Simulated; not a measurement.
# Gate voltage at the highest density: 1T-GeSe2 monolayer

A layer charged from two gates alike needs a voltage that grows with the carrier density; the slope is e over the total capacitance.

How it was computed: unnamed code, plane waves with PAW datasets (the program's set soft_2), PBE-D3(BJ); isolated slab, charged sheets 4 Å from the outer atoms behind model barriers, atoms held, Fermi-Dirac smearing of 0.02585 eV. The voltage is that of the gates (their mean) against the layer's Fermi level, from the uncharged case, which has no gap over 0.05 eV.

```tsv
run	added electrons (10¹³ per cm²)	gate voltage (V)
run 1	−1.00	−0.28
run 2	−2.00	−0.55
run 3	−4.00	−1.11
run 4	−7.00	−1.95
run 5	−11.00	?
```

Q: Estimate the withheld value from the rows shown.

A least-squares line through the 4 rows shown has slope 0.2788 and intercept 0.0033; no row lies more than 0.01 V off it. The capacitance is 1.602/0.2788 = 5.75 µF/cm², against 4.43 µF/cm² for plates 4 Å apart in vacuum on both sides; it is the larger, as where the added charge has its centre outside the outer atoms (not examined here). At −11.00 it gives 0.2788 × (−11.00) + 0.0033 = −3.06 V, beyond the rows fitted. Rounding and scatter of the rows alone allow about ±0.012 V there.

The run itself gives −3.09 V: a miss of −0.03 V, or 1.0 % of the value. The capacitance falls a little towards the highest density.

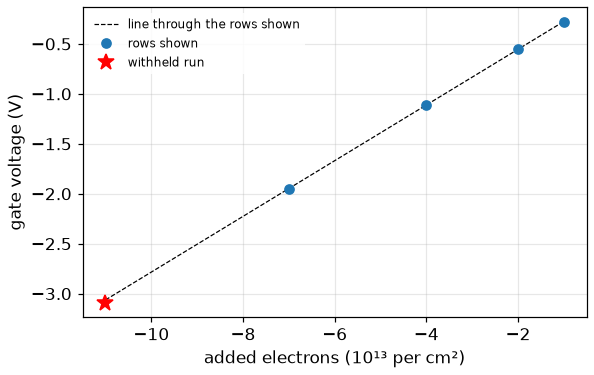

The fit and the withheld run.

**Limits.** The gates are model sheets, not atoms, and low densities sample few k-points.

Wall times in the study that this comes from, which may hold more runs than are used here (PBE-D3(BJ), GeSe2, 3 atoms, cutoff 420 eV), all on 4 threads of Arm Neoverse V1, shared host:

| run | charge | k-mesh | wall time |
| --- | --- | --- | --- |
| cell relaxation | 0 | 12×12×1 | 31 s |
| SCF, bands and DOS | 0 | 54×54×1 | 1.9 min |
| SCF and bands | +0.011146 | 54×54×1 | 2 min |
| SCF and bands | +0.02229 | 54×54×1 | 1.9 min |
| SCF and bands | +0.04458 | 54×54×1 | 1.9 min |
| SCF and bands | +0.078016 | 54×54×1 | 2 min |
| SCF and bands | +0.122596 | 54×54×1 | 2 min |
| SCF, bands and DOS | -0.02229 | 54×54×1 | 1.9 min |
| SCF, bands and DOS | -0.06687 | 54×54×1 | 2 min |

[Logs are printed without paths, hosts, clocks, repeated set-up lines and the standing remarks that a program may print on its own settings, such as how far it seeks lower states.]
